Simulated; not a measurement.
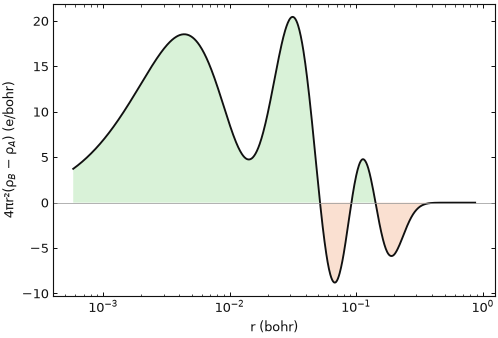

Two nuclei with the same 15 electrons, [Ne] 3s2 3p3, were computed: Fr⁷²⁺; Np⁷⁸⁺. Method: scalar-relativistic Kohn-Sham, PBEsol, spin-unpolarised, spherical densities, point nucleus; computed with the in-house radial solver.

The plot shows the radial density of run B less that of run A; on the logarithmic r axis, areas aren't charges.

Q: Which run is A and which is B? Where does the charge move?

Answer: A is Fr⁷²⁺; B is Np⁷⁸⁺. B holds 0.79 electrons more than A where the difference is positive (most at r = 0.032 bohr) and 0.79 electrons fewer where it is negative (most at r = 0.068 bohr), with no net change. The larger nuclear charge draws every shell in.

Timing: two timed runs behind this needed 0.11 s of wall time each, on one thread (processor not recorded).
